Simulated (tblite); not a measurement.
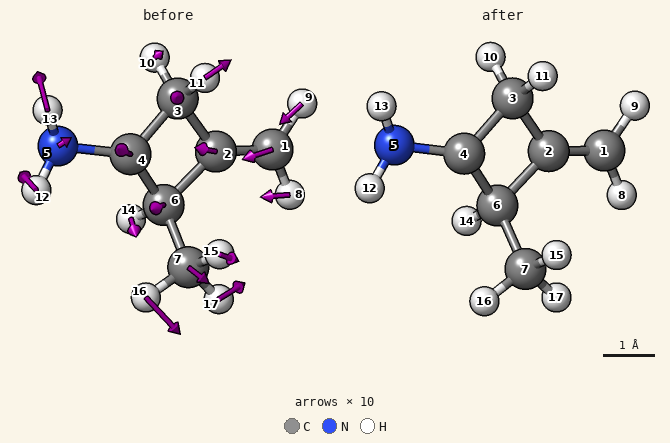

The structure of C6H10N (multiplicity 2) before (left) and after (right) a relaxation, at one scale. The purple arrows give the displacements, 10 times their true length.

A ball-and-stick model, seen at a tilt.

All numbers below come from GFN2-xTB geometry optimisation, gas phase in tblite 0.8.0. 

Summarise the run.

Answer. The largest move after the best rigid fit is that of H13, 0.13 Å. By element the largest moves are H 0.13 Å, C 0.09 Å, N 0.03 Å. Some distances before and after: C4–N5 1.461 → 1.398 Å, C4–C6 1.482 → 1.510 Å, C2–C3 1.531 → 1.510 Å, C3–C4 1.488 → 1.507 Å. Bond angles that change, for instance: H12–N5–H13 107.5° → 112.2°, C4–C6–C7 113.7° → 116.9°, C4–C6–H14 111.5° → 114.4°. After 49 geometry steps the energy has fallen by 3.79 kcal/mol. The run took 0.26 s on 1 thread of Arm Neoverse V1 (shared host).
